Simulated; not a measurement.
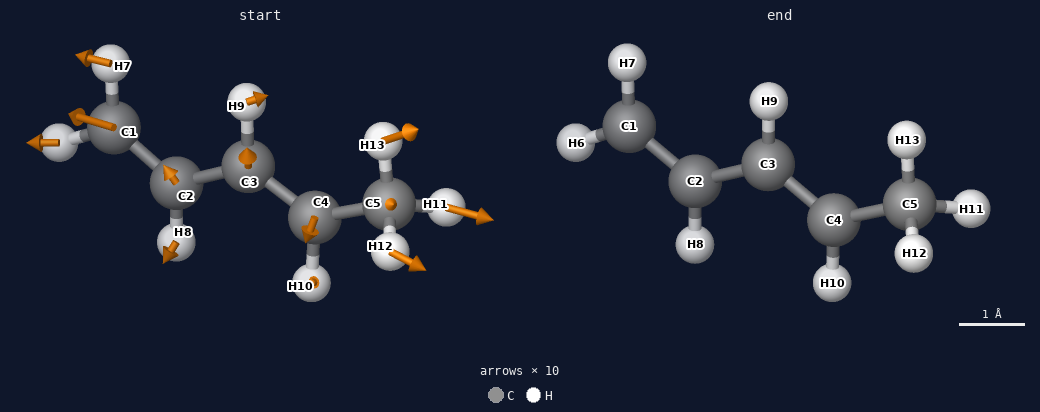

The structure of C5H8 (coarse preliminary run) before (left) and after (right) a relaxation, at one scale. The orange arrows give the displacements, 10 times their true length.

Style: ball-and-stick. Shown at a tilt.

The start comes from a force field.

All numbers below come from RKS PBE-D4/def2-SVP. Set-up: force threshold 0.03 eV/Å; at most 200 steps.

> What changed between the two?

The largest move after the best rigid fit is that of C1, 0.11 Å. Largest moves by element: C 0.11 Å, H 0.09 Å. Some distances before and after: C2–H8 1.044 → 1.106 Å, C5–H11 1.055 → 1.112 Å, C1–H6 1.149 → 1.100 Å, C4–C5 1.447 → 1.495 Å. Bond angles that change, for instance: C2–C1–H7 126.5° → 121.3°, C3–C4–C5 130.7° → 125.5°, C4–C5–H13 107.1° → 111.9°. After 5 accepted moves (6 points after the start) the energy has fallen by 45.4 kJ/mol. Largest force component: 3.2 eV/Å at the start, 0.012 eV/Å at the end. The line search rejected the trial step at point 2 of the run, counted from 0.

Run time: a run of the calculation behind this (13 atoms in its input) took 8 s on 4 threads of Arm Neoverse V1. Command: `dft run in.yaml --threads 4 --pin off --events-out ev --progress --plain --max-ram 10444MiB`. The host was shared, and the program was a development build.
